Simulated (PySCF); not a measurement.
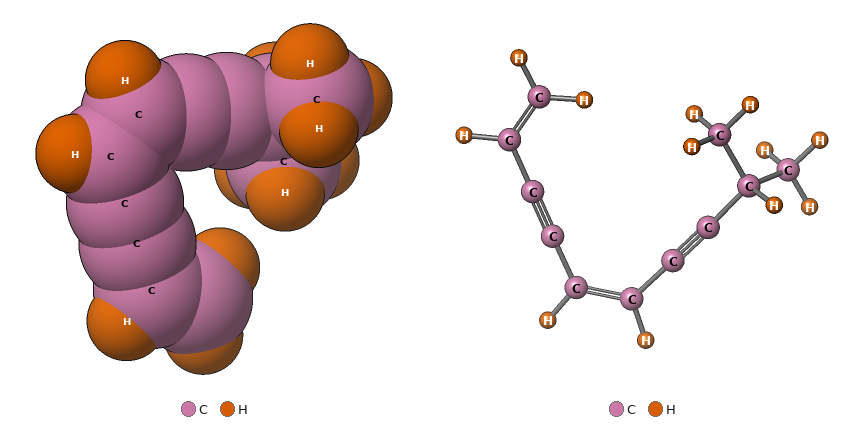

Two views of one molecule.

What does the picture show?

Formula C11H12. Its SMILES string is `C=CC#C/C=C\C#CC(C)C`. It has no ring. Among its groups: alkene, alkyne. This geometry has C1 symmetry. Coordination: 4 C trigonal planar; 4 C linear; 3 C tetrahedral.

More results for the same structure follow; atom numbers are the same in all pictures, views and colours differ. The geometry was computed by an optimisation with PBE0-D3(BJ)/def2-SVP. No frequency run is at hand to confirm it as a minimum.

### Dipole moment

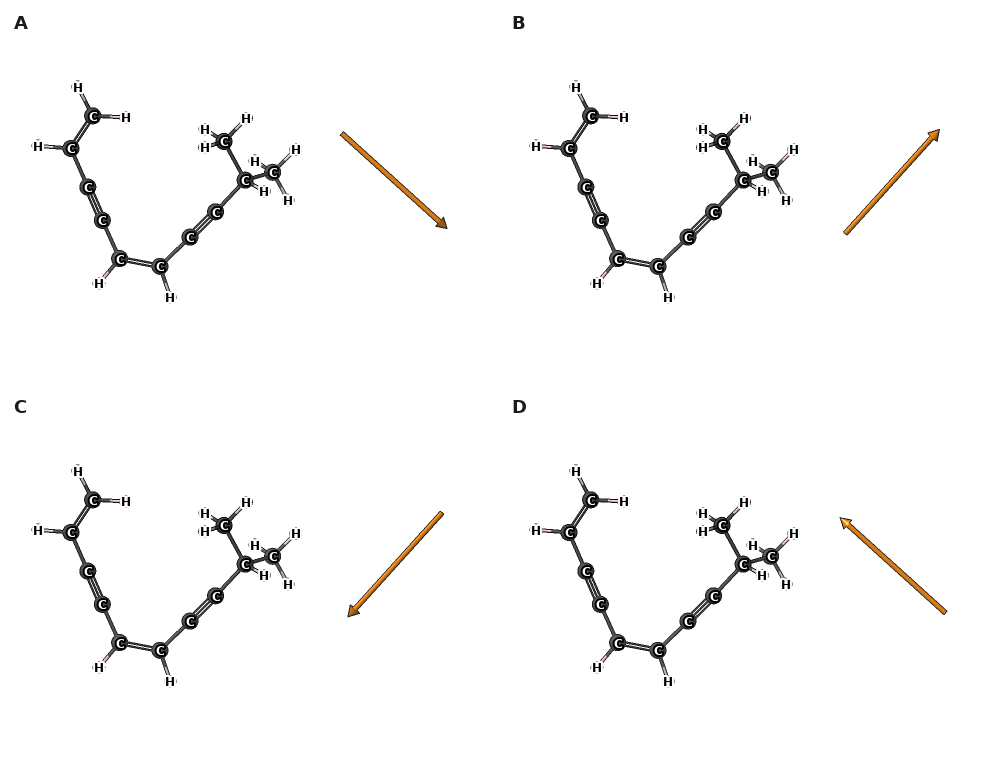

The same molecule four times, each with an arrow. No frequency run is at hand to confirm it as a minimum. Properties computed with PBE0/pcSseg-1, gas phase (PySCF 2.14.0).

Question: Which arrow points along the dipole moment, from the negative to the positive end?

Answer: B. The dipole moment is 1.20 D.

### NMR shielding

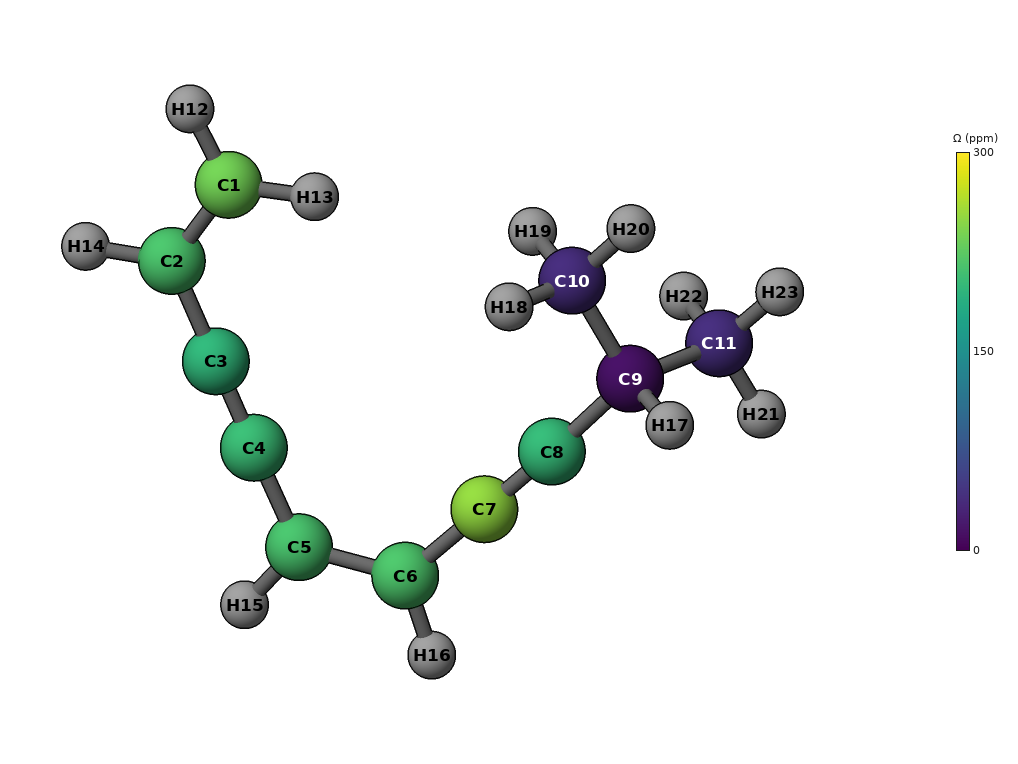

The C atoms are coloured by the span of their shielding tensor. No frequency run is at hand to confirm it as a minimum. Properties computed with GIAO PBE0/pcSseg-1 NMR shielding, non-relativistic, gas phase (PySCF 2.14.0). Principal shieldings σ11 ≤ σ22 ≤ σ33, span Ω = σ33 − σ11, skew κ = 3(σiso − σ22)/Ω.

Give the shielding tensors of the C atoms.

```json
{"atom": "C1", "σ11": "−75.8", "σ22": "56.3", "σ33": "160.1", "σiso": "46.9", "Ω": "235.8", "κ": "−0.12"}
{"atom": "C2", "σ11": "−55.4", "σ22": "70.1", "σ33": "159.7", "σiso": "58.1", "Ω": "215.1", "κ": "−0.17"}
{"atom": "C3", "σ11": "7.8", "σ22": "20.0", "σ33": "205.1", "σiso": "77.6", "Ω": "197.2", "κ": "0.88"}
{"atom": "C4", "σ11": "17.5", "σ22": "18.7", "σ33": "221.8", "σiso": "86.0", "Ω": "204.3", "κ": "0.99"}
{"atom": "C5", "σ11": "−57.7", "σ22": "73.8", "σ33": "156.1", "σiso": "57.4", "Ω": "213.8", "κ": "−0.23"}
{"atom": "C6", "σ11": "−60.0", "σ22": "67.8", "σ33": "156.1", "σiso": "54.6", "Ω": "216.1", "κ": "−0.18"}
{"atom": "C7", "σ11": "12.3", "σ22": "23.4", "σ33": "263.9", "σiso": "99.9", "Ω": "251.6", "κ": "0.91"}
{"atom": "C8", "σ11": "−5.3", "σ22": "8.2", "σ33": "196.0", "σiso": "66.3", "Ω": "201.3", "κ": "0.87"}
{"atom": "C9", "σ11": "152.7", "σ22": "160.0", "σ33": "167.4", "σiso": "160.1", "Ω": "14.7", "κ": "0.01"}
{"atom": "C10", "σ11": "142.9", "σ22": "152.1", "σ33": "182.4", "σiso": "159.2", "Ω": "39.5", "κ": "0.54"}
{"atom": "C11", "σ11": "144.0", "σ22": "152.1", "σ33": "184.1", "σiso": "160.1", "Ω": "40.2", "κ": "0.59"}
```

Shieldings and span in ppm.

### Charges

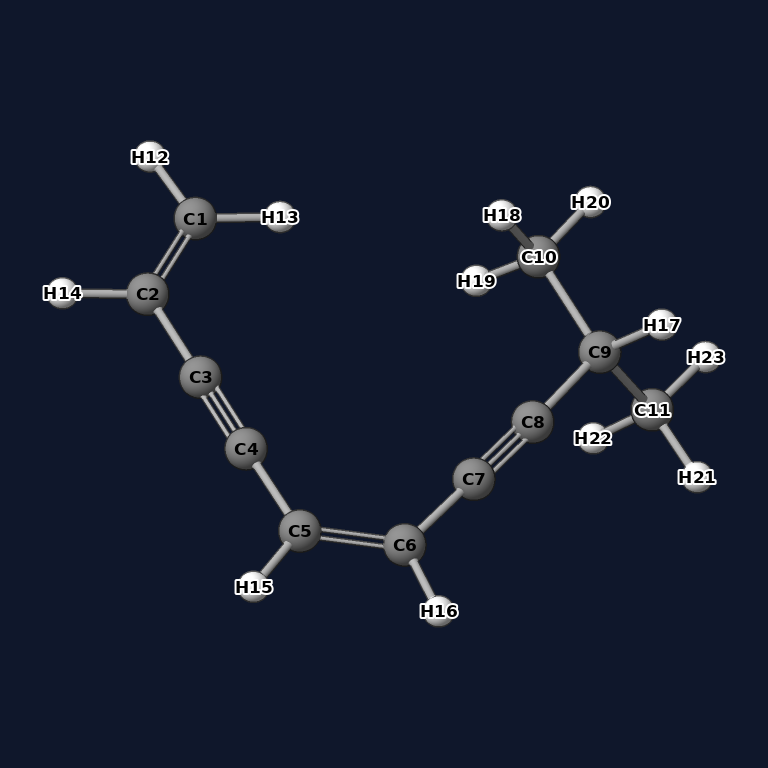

The questions are on IAO charges. No frequency run is at hand to confirm it as a minimum. Level of theory: PBE0/pcSseg-1, gas phase (PySCF 2.14.0).

List the IAO charges.

```json
{"atom": "C1", "value (e)": "−0.28"}
{"atom": "C2", "value (e)": "−0.15"}
{"atom": "C3", "value (e)": "−0.04"}
{"atom": "C4", "value (e)": "−0.04"}
{"atom": "C5", "value (e)": "−0.15"}
{"atom": "C6", "value (e)": "−0.14"}
{"atom": "C7", "value (e)": "−0.07"}
{"atom": "C8", "value (e)": "−0.03"}
{"atom": "C9", "value (e)": "−0.10"}
{"atom": "C10", "value (e)": "−0.40"}
{"atom": "C11", "value (e)": "−0.40"}
{"atom": "H12", "value (e)": "0.16"}
{"atom": "H13", "value (e)": "0.16"}
{"atom": "H14", "value (e)": "0.17"}
{"atom": "H15", "value (e)": "0.17"}
{"atom": "H16", "value (e)": "0.17"}
{"atom": "H17", "value (e)": "0.16"}
{"atom": "H18", "value (e)": "0.15"}
{"atom": "H19", "value (e)": "0.14"}
{"atom": "H20", "value (e)": "0.14"}
{"atom": "H21", "value (e)": "0.15"}
{"atom": "H22", "value (e)": "0.14"}
{"atom": "H23", "value (e)": "0.14"}
```

Wall-clock times with 23 atoms in the input: PBE0/pcSseg-1 NMR shielding, 61 s; PBE0-D3(BJ)/def2-SVP geometry optimisation, 4 min. They ran on 2 threads of Intel Xeon Platinum 8259CL. The times give a sense of scale, and aren't a controlled comparison. The hosts were shared, so the times are rough.
